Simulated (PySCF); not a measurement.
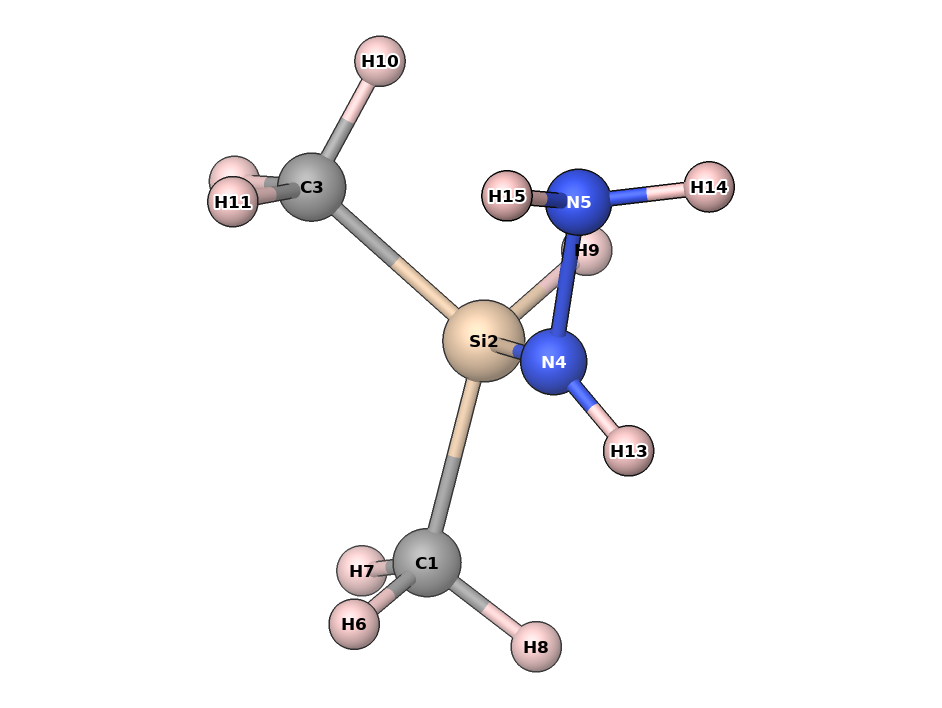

Si2 lies behind N4. The molecule seen a little off the N4–Si2 bond, N4 in front. Distant atoms are faded towards the background colour. Geometry: a distorted geometry made from a computed GFN2-xTB structure, not a minimum.

### What is the torsion angle N5–N4–Si2–C1? The sign is positive where the front bond must turn clockwise to cover the back bond.

−170°, antiperiplanar (anti).

Cost: the PBE0/pcSseg-1 NMR shielding run behind this (15 atoms in its input) needed 15 s on one thread (processor not recorded).
